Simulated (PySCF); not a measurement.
**Excited-state calculation of SOF2**

- system: SOF2 (thionyl fluoride), SMILES O=S(F)F
- method: TDDFT HSE06/def2-QZVP, vertical, gas phase, core orbitals frozen in the response (PySCF 2.14.0)

The geometry comes from this level: GFN2-xTB. It belongs to a series of runs on one base structure; here: HSE06/def2-QZVP; 6 states; conv 1e-11.

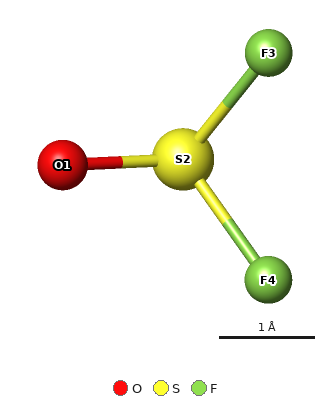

Fig. 1: The structure as given in the input (ball-and-stick view, seen on its broad side; atoms are numbered from 1 in the order of the input).

**The input**
```
{"job": {"kind": "uv", "xc": "HSE06", "basis": "def2-QZVP", "nstates": 6, "ntriplets": 2, "tda": false, "scf": {"conv": 1e-11}}, "charge": 0, "multiplicity": 1}
O      1.392701    -0.100839    -0.169693
S      0.160046    -0.010336     0.508334
F     -0.683530     1.254838    -0.181259
F     -0.858982    -1.138891    -0.180236
```

The first line tells a small driver script what to run in PySCF; the rest is the geometry in Å.

Launch command:
```bash
OMP_NUM_THREADS=1 python <driver script> task.json out
```

**Output**
```
final grid: 46168 points
cycle   1  E = -672.7036862198  dE =  7.789e-01  |g| = 1.076e+00  |ddm| = 1.937e+00
cycle   2  E = -671.9174337129  dE =  7.863e-01  |g| = 2.341e+00  |ddm| = 1.372e+00
cycle   3  E = -672.8719587064  dE = -9.545e-01  |g| = 3.597e-01  |ddm| = 1.042e+00
cycle   4  E = -672.8916630901  dE = -1.970e-02  |g| = 1.522e-01  |ddm| = 2.195e-01
cycle   5  E = -672.8952878420  dE = -3.625e-03  |g| = 1.765e-02  |ddm| = 7.096e-02
cycle   6  E = -672.8953391684  dE = -5.133e-05  |g| = 4.003e-03  |ddm| = 1.072e-02
cycle   7  E = -672.8953425589  dE = -3.390e-06  |g| = 7.970e-04  |ddm| = 3.208e-03
cycle   8  E = -672.8953426223  dE = -6.344e-08  |g| = 3.153e-04  |ddm| = 6.948e-04
cycle   9  E = -672.8953425997  dE =  2.261e-08  |g| = 1.990e-04  |ddm| = 1.726e-04
cycle  10  E = -672.8953426391  dE = -3.946e-08  |g| = 2.728e-05  |ddm| = 8.238e-05
cycle  11  E = -672.8953426393  dE = -1.305e-10  |g| = 5.854e-06  |ddm| = 1.674e-05
cycle  12  E = -672.8953426393  dE = -6.139e-12  |g| = 2.055e-06  |ddm| = 2.892e-06
converged SCF energy = -672.8953426393

Static polarisability (au): isotropic 25.779, principal 21.182 26.509 29.648

Singlet excitations
state   eV       nm        f      main configurations
  1   6.4866    191.1   0.03361   H->L 0.94
  2   7.5263    164.7   0.01190   H->L+1 0.56, H-1->L 0.42
  3   8.1391    152.3   0.00919   H-2->L 0.95
  4   8.4829    146.2   0.07871   H-1->L 0.32, H->L+1 0.26, H-3->L 0.24
  5   8.5271    145.4   0.00024   H-1->L+1 0.97
  6   8.7202    142.2   0.02670   H-3->L 0.74, H-1->L 0.10

Triplet excitations (Tamm-Dancoff, eV): 5.1472 6.2587
```

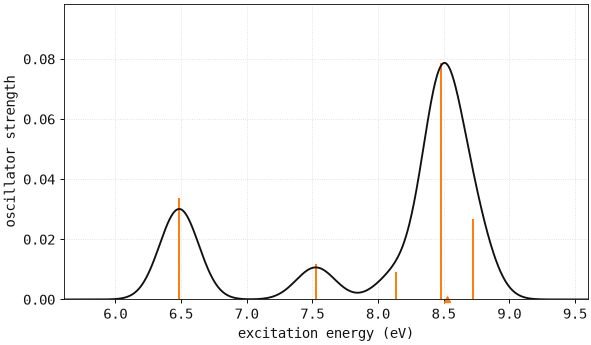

Fig. 2: Computed excitations as sticks (degenerate states added up, dark ones marked on the axis), with a Gaussian envelope of 0.35 eV full width at half maximum, scaled to the tallest. Of the 6 states the lowest lies at 6.49 eV (f = 0.034); the strongest line is at 8.48 eV, or 146 nm (f = 0.079).

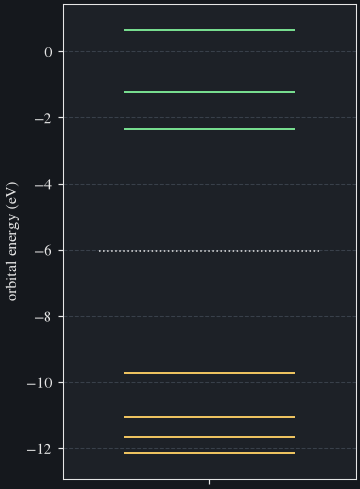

Fig. 3: Orbital energies near the frontier; the dotted line parts filled from empty levels, and levels within 0.02 eV of each other stand side by side. Highest filled −9.72 eV, lowest empty −2.34 eV, 7.38 eV apart.

**Key numbers**

- outcome: converged
- total energy: −672.895343 hartree
- HOMO: −9.72 eV
- LUMO: −2.34 eV
- dipole moment: 1.77 D
- mean polarisability: 25.78 a.u.
- lowest singlet excitation: 6.49 eV
- hardware: 1 CPU thread, shared host
- wall time: 33 s
- peak memory: 0.82 GiB

Settings noted for this run: HSE06/def2-QZVP; 6 states; conv 1e-11.

Hardware used: one thread of Intel Xeon Platinum 8259CL. The machine was shared with other jobs.
